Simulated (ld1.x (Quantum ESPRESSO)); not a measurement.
Pseudopotential generation, with input and output: As

Arsenic (As, Z = 33), core [Ar], reference valence 3d10 4s2 4p2 (an ion of charge +1), valence charge 15. Level asked for: PAW potential, LDA (PZ), scalar-relativistic, made with ld1.x (Quantum ESPRESSO) 7.5.

### Input file
```
 &input
   title='As', zed=33., rel=1, dft='PZ', iswitch=3,
   config='[Ar] 3d10 4s2 4p2',
   nld=3, rlderiv=2.15, eminld=-6.0, emaxld=5.0, deld=0.02
 /
 &inputp
   pseudotype=3, lpaw=.true., tm=.true., lloc=-2, rcloc=1.05,
   nlcc=.true., new_core_ps=.true., rcore=0.85,
   which_augfun='PSQ', rmatch_augfun_nc=.true.,
   file_pseudopw='As.UPF', file_wfcaegen='ae.wfc', file_wfcncgen='nc.wfc', file_beta='beta', file_chi='chi', file_wfcusgen='us.wfc'
 /
6
4S  1  0   2.00   0.00  1.20  1.30  0.0
4S  1  0   0.00  -1.25  1.20  1.30  0.0
4P  2  1   2.00   0.00  1.55  1.95  0.0
4P  2  1   0.00   0.25  1.55  1.95  0.0
3D  3  2  10.00   0.00  1.10  1.20  0.0
3D  3  2   0.00  -2.90  1.10  1.20  0.0
 &test
   configts(1)='3d10 4s2 4p2'
 /
```

Launched with:
```bash
ld1.x < As.in > As.out
```

### The program's output
```
     Program LD1 v.7.5
     --------------------------- All-electron run ----------------------------

     As
     scalar relativistic calculation

     atomic number is 33.00
     dft =PZ   lsd =0 sic =0 latt =0  beta=0.20 tr2=1.0E-14
     Exchange-correlation= PZ
                           (   1   1   0   0   0   0   0)
     mesh =1209 r(mesh) =  99.83237 a.u. xmin = -7.00 dx = 0.01250
     1 Ry =  13.60569312 eV, c = 137.03599908

     n l     nl                  e(Ry)          e(Ha)          e(eV)
     1 0     1S 1( 2.00)      -860.5746      -430.2873    -11708.7141
     2 0     2S 1( 2.00)      -109.8200       -54.9100     -1494.1777
     2 1     2P 1( 6.00)       -96.4910       -48.2455     -1312.8268
     3 0     3S 1( 2.00)       -14.6486        -7.3243      -199.3047
     3 1     3P 1( 6.00)       -10.5264        -5.2632      -143.2184
     3 2     3D 1(10.00)        -3.7246        -1.8623       -50.6758
     4 0     4S 1( 2.00)        -1.7351        -0.8676       -23.6073
     4 1     4P 1( 2.00)        -0.9955        -0.4978       -13.5447

     final scf error:  8.2E-15 reached in  28 iterations

     Etot =   -4514.816057 Ry,   -2257.408029 Ha,  -61427.201784 eV

     Ekin =    4600.143495 Ry,    2300.071748 Ha,   62588.140717 eV
     Encl =  -10866.521242 Ry,   -5433.260621 Ha, -147846.553336 eV
     Eh   =    1912.037446 Ry,     956.018723 Ha,   26014.594736 eV
     Exc  =    -160.475757 Ry,     -80.237878 Ha,   -2183.383901 eV

     normalization and overlap integrals

     s(1S/1S) =  1.000000  <r> =   0.0456  <r2> =    0.0028  r(max) =   0.0299
     s(2S/2S) =  1.000000  <r> =   0.2031  <r2> =    0.0486  r(max) =   0.1701
     s(2P/2P) =  1.000000  <r> =   0.1774  <r2> =    0.0385  r(max) =   0.1358
     s(3S/3S) =  1.000000  <r> =   0.5995  <r2> =    0.4144  r(max) =   0.5239
     s(3P/3P) =  1.000000  <r> =   0.6179  <r2> =    0.4490  r(max) =   0.5239
     s(3D/3D) =  1.000000  <r> =   0.6777  <r2> =    0.5808  r(max) =   0.4740
     s(4S/4S) =  1.000000  <r> =   1.8688  <r2> =    3.9968  r(max) =   1.5936
     s(4P/4P) =  1.000000  <r> =   2.3023  <r2> =    6.1455  r(max) =   1.8984

     ------------------------ End of All-electron run ------------------------

     --------------------- Generating PAW atomic setup --------------------

      Generating local potential from pseudized AE potential:
      Matching radius rcloc =   1.0500
      Enforcing V''(0)=0 (lloc=-2)

      Local pseudo, rcloc= 1.055 Estimated cut-off energy=    28.12 Ry

      Computing core charge for nlcc:

       r > 0.85 : true rho core
      Core charge pseudized with two Bessel functions
      Integrated core pseudo-charge :   9.90
      Wfc-us  4S rcutus= 1.289  Estimated cut-off energy=    71.93 Ry
      Wfc-us  4S rcutus= 1.289  Estimated cut-off energy=    24.86 Ry
      Wfc-us  4P rcutus= 1.971  Estimated cut-off energy=    19.42 Ry
      Wfc-us  4P rcutus= 1.971  Estimated cut-off energy=    22.11 Ry
      Wfc-us  3D rcutus= 1.195  Estimated cut-off energy=    83.23 Ry
      Wfc-us  3D rcutus= 1.195  Estimated cut-off energy=   100.01 Ry

     Required augmentation: PSQ   radius:    1.950000

     Q pseudized with Bessel functions
     Expected ecutrho=     372.7232 due to l1=  2   l2=  2

     Estimated PAW energy = -349.690710 Ryd

     The PAW screened D coefficients
     0.45060    -1.20343     0.00000     0.00000     0.00000     0.00000
    -1.20343     0.72064     0.00000     0.00000     0.00000     0.00000
     0.00000     0.00000     0.88871     0.82491     0.00000     0.00000
     0.00000     0.00000     0.82491     0.77157     0.00000     0.00000
     0.00000     0.00000     0.00000     0.00000    -5.14725    -2.71432
     0.00000     0.00000     0.00000     0.00000    -2.71432    -1.43495

     The PAW descreened D coefficients (US)
    -5.99070     0.28563     0.00000     0.00000     0.00000     0.00000
     0.28563     1.95000     0.00000     0.00000     0.00000     0.00000
     0.00000     0.00000     0.41269     0.32361     0.00000     0.00000
     0.00000     0.00000     0.32361     0.24638     0.00000     0.00000
     0.00000     0.00000     0.00000     0.00000     6.86064     3.12701
     0.00000     0.00000     0.00000     0.00000     3.12701     1.84852

     ------------------- End of pseudopotential generation -------------------

     --------------------------- All-electron run ----------------------------

     As
     scalar relativistic calculation

     atomic number is 33.00
     dft = SLA  PZ   NOGX NOGC   lsd =0 sic =0 latt =0  beta=0.20 tr2=1.0E-14
     Exchange-correlation=  SLA  PZ   NOGX NOGC
                           (   1   1   0   0   0   0   0)
     mesh =1209 r(mesh) =  99.83237 a.u. xmin = -7.00 dx = 0.01250
     1 Ry =  13.60569312 eV, c = 137.03599908

     n l     nl                  e(Ry)          e(Ha)          e(eV)
     1 0     1S 1( 2.00)      -860.5746      -430.2873    -11708.7141
     2 0     2S 1( 2.00)      -109.8200       -54.9100     -1494.1777
     2 1     2P 1( 6.00)       -96.4910       -48.2455     -1312.8268
     3 0     3S 1( 2.00)       -14.6486        -7.3243      -199.3047
     3 1     3P 1( 6.00)       -10.5264        -5.2632      -143.2184
     3 2     3D 1(10.00)        -3.7246        -1.8623       -50.6758
     4 0     4S 1( 2.00)        -1.7351        -0.8676       -23.6073
     4 1     4P 1( 2.00)        -0.9955        -0.4978       -13.5447

     final scf error:  8.2E-15 reached in  28 iterations

     Etot =   -4514.816057 Ry,   -2257.408029 Ha,  -61427.201784 eV

     Ekin =    4600.143495 Ry,    2300.071748 Ha,   62588.140717 eV
     Encl =  -10866.521242 Ry,   -5433.260621 Ha, -147846.553336 eV
     Eh   =    1912.037446 Ry,     956.018723 Ha,   26014.594736 eV
     Exc  =    -160.475757 Ry,     -80.237878 Ha,   -2183.383901 eV

     normalization and overlap integrals

     s(1S/1S) =  1.000000  <r> =   0.0456  <r2> =    0.0028  r(max) =   0.0299
     s(2S/2S) =  1.000000  <r> =   0.2031  <r2> =    0.0486  r(max) =   0.1701
     s(2P/2P) =  1.000000  <r> =   0.1774  <r2> =    0.0385  r(max) =   0.1358
     s(3S/3S) =  1.000000  <r> =   0.5995  <r2> =    0.4144  r(max) =   0.5239
     s(3P/3P) =  1.000000  <r> =   0.6179  <r2> =    0.4490  r(max) =   0.5239
     s(3D/3D) =  1.000000  <r> =   0.6777  <r2> =    0.5808  r(max) =   0.4740
     s(4S/4S) =  1.000000  <r> =   1.8688  <r2> =    3.9968  r(max) =   1.5936
     s(4P/4P) =  1.000000  <r> =   2.3023  <r2> =    6.1455  r(max) =   1.8984

     ------------------------ End of All-electron run ------------------------

     Computing logarithmic derivative in   2.13777

       Warning: n=1, l=0 expected 0 nodes, found 1
       Setting wfc to zero for this iteration
       (This warning will only be printed once per wavefunction)

       Zero norm: self consistency problem; state:  2 (l=  0, j=0.0)

       Warning: n=3, l=2 expected 0 nodes, found 1
       Setting wfc to zero for this iteration
       (This warning will only be printed once per wavefunction)

       Zero norm: self consistency problem; state:  2 (l=  0, j=0.0)

       Warning: n=2, l=1 expected 0 nodes, found 1
       Setting wfc to zero for this iteration
       (This warning will only be printed once per wavefunction)

       Zero norm: self consistency problem; state:  1 (l=  2, j=0.0)
       Zero norm: self consistency problem; state:  2 (l=  0, j=0.0)
       Zero norm: self consistency problem; state:  3 (l=  1, j=0.0)
       Zero norm: self consistency problem; state:  2 (l=  0, j=0.0)
       Zero norm: self consistency problem; state:  3 (l=  1, j=0.0)
       Zero norm: self consistency problem; state:  2 (l=  0, j=0.0)
       Zero norm: self consistency problem; state:  2 (l=  0, j=0.0)
       Zero norm: self consistency problem; state:  1 (l=  2, j=0.0)
       Zero norm: self consistency problem; state:  2 (l=  0, j=0.0)
       Zero norm: self consistency problem; state:  3 (l=  1, j=0.0)
       Zero norm: self consistency problem; state:  1 (l=  2, j=0.0)
       Zero norm: self consistency problem; state:  2 (l=  0, j=0.0)
       Zero norm: self consistency problem; state:  3 (l=  1, j=0.0)
       Zero norm: self consistency problem; state:  1 (l=  2, j=0.0)
       Zero norm: self consistency problem; state:  2 (l=  0, j=0.0)
       Zero norm: self consistency problem; state:  3 (l=  1, j=0.0)
       Zero norm: self consistency problem; state:  1 (l=  2, j=0.0)
       Zero norm: self consistency problem; state:  2 (l=  0, j=0.0)
       Zero norm: self consistency problem; state:  3 (l=  1, j=0.0)
       Zero norm: self consistency problem; state:  1 (l=  2, j=0.0)
       Zero norm: self consistency problem; state:  2 (l=  0, j=0.0)
       Zero norm: self consistency problem; state:  3 (l=  1, j=0.0)
       Zero norm: self consistency problem; state:  1 (l=  2, j=0.0)
       Zero norm: self consistency problem; state:  2 (l=  0, j=0.0)
       Zero norm: self consistency problem; state:  3 (l=  1, j=0.0)
       Zero norm: self consistency problem; state:  1 (l=  2, j=0.0)
       Zero norm: self consistency problem; state:  2 (l=  0, j=0.0)
       Zero norm: self consistency problem; state:  3 (l=  1, j=0.0)
       Zero norm: self consistency problem; state:  1 (l=  2, j=0.0)
       Zero norm: self consistency problem; state:  2 (l=  0, j=0.0)
       Zero norm: self consistency problem; state:  3 (l=  1, j=0.0)
       Zero norm: self consistency problem; state:  1 (l=  2, j=0.0)
       Zero norm: self consistency problem; state:  2 (l=  0, j=0.0)
       Zero norm: self consistency problem; state:  3 (l=  1, j=0.0)
       Zero norm: self consistency problem; state:  1 (l=  2, j=0.0)
       Zero norm: self consistency problem; state:  2 (l=  0, j=0.0)
       Zero norm: self consistency problem; state:  3 (l=  1, j=0.0)
       Zero norm: self consistency problem; state:  1 (l=  2, j=0.0)
       Zero norm: self consistency problem; state:  2 (l=  0, j=0.0)
       Zero norm: self consistency problem; state:  3 (l=  1, j=0.0)
       Zero norm: self consistency problem; state:  1 (l=  2, j=0.0)
       Zero norm: self consistency problem; state:  2 (l=  0, j=0.0)
       Zero norm: self consistency problem; state:  3 (l=  1, j=0.0)
       Zero norm: self consistency problem; state:  1 (l=  2, j=0.0)
       Zero norm: self consistency problem; state:  2 (l=  0, j=0.0)
       Zero norm: self consistency problem; state:  3 (l=  1, j=0.0)
       Zero norm: self consistency problem; state:  1 (l=  2, j=0.0)
       Zero norm: self consistency problem; state:  2 (l=  0, j=0.0)
       Zero norm: self consistency problem; state:  3 (l=  1, j=0.0)
       Zero norm: self consistency problem; state:  1 (l=  2, j=0.0)
       Zero norm: self consistency problem; state:  2 (l=  0, j=0.0)
       Zero norm: self consistency problem; state:  3 (l=  1, j=0.0)
       Zero norm: self consistency problem; state:  1 (l=  2, j=0.0)
       Zero norm: self consistency problem; state:  2 (l=  0, j=0.0)
       Zero norm: self consistency problem; state:  3 (l=  1, j=0.0)

 %%%%%%%%%%%%%%%%%%%%%%%%%%%%%%%%%%%%%%%%%%%%%%%%%%%%%%%%%%%%%%%%%%%%%%%%%%%%%%
     Error in routine run_pseudo (1):
     Errors in PS-KS equation
 %%%%%%%%%%%%%%%%%%%%%%%%%%%%%%%%%%%%%%%%%%%%%%%%%%%%%%%%%%%%%%%%%%%%%%%%%%%%%%

     stopping ...
```

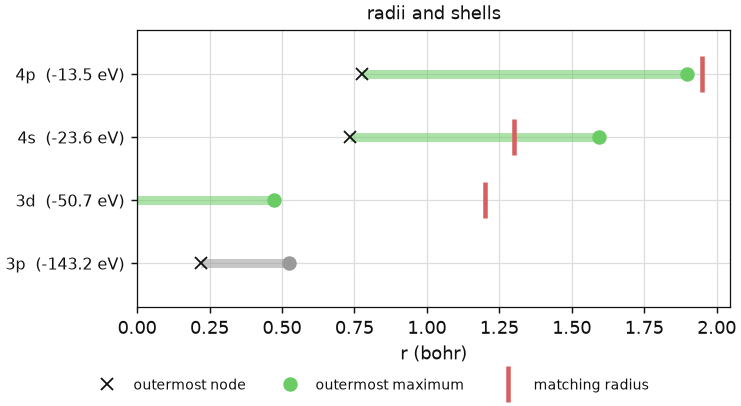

Figure 1. Outer shells of the all-electron reference atom: each bar runs from the outermost node (or the nucleus) to the outermost maximum of u(r); the tick is the radius chosen for the pseudo-wave. Shells without a tick have no pseudo-wave of their own. Levels, nodes and maxima are from ld1.x, scalar-relativistic.

- Radii against the shells: 3d: 1.20 bohr, outside the maximum; 4s: 1.30 bohr, between node and maximum; 4p: 1.95 bohr, outside the maximum.

### What the run reported

| quantity | value |
| --- | --- |
| outcome | ended with an error |
| hardware | 1 CPU thread, shared host |
| wall time | 0.78 s |

### What went wrong

The generator stopped with the message “run_pseudo: Errors in PS-KS equation”. In words: the pseudo-atom solver did not find the valence states with the expected number of nodes, which is the usual sign of a ghost state.
